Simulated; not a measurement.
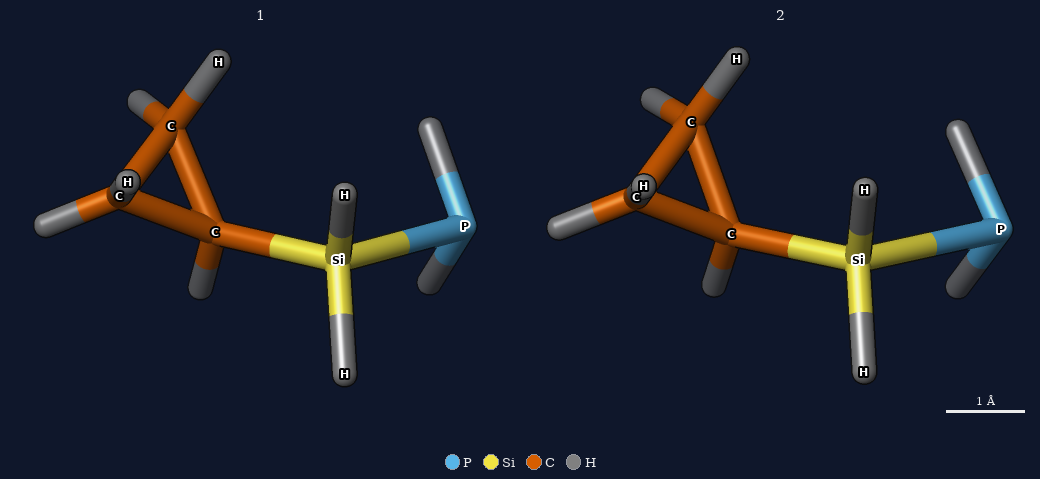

Two geometries of C₃H₉PSi (coarse preliminary run), drawn at one scale. One is the start of a relaxation, the other its converged end. A stick model, seen from a free direction.

Method: RKS PBE-D4/def2-SVP. (force threshold 0.03 eV/Å; at most 200 steps)

Which one is relaxed?

Answer. Structure 2 is the relaxed one. The start comes from a force field. The largest move after the best rigid fit is that of the P atom, 0.21 Å. By element the largest moves are P 0.21 Å, H 0.13 Å, C 0.06 Å, Si 0.06 Å. Among the contacts that change: P–Si 2.151 → 2.284 Å, C–C 1.436 → 1.504 Å, H–Si 1.457 → 1.509 Å, C–H 1.050 → 1.102 Å. Among the angles between lasting bonds that change: P–Si–C 106.8° → 114.0°, Si–P–H 99.5° → 92.3°, Si–P–H 99.0° → 91.9°. The energy falls by 0.529 eV in 4 accepted moves (5 points after the start). Largest force component: 3 eV/Å at the start, 0.023 eV/Å at the end. The line search rejected the trial step at point 2 of the run, counted from 0.

Time and hardware: the run behind this (14 atoms in its input) took 10 s of wall time on 4 threads of Arm Neoverse V1. Command: `dft run in.yaml --threads 4 --pin off --events-out ev --progress --plain --max-ram 10444MiB`. The host was shared with other jobs. The program was a development build.
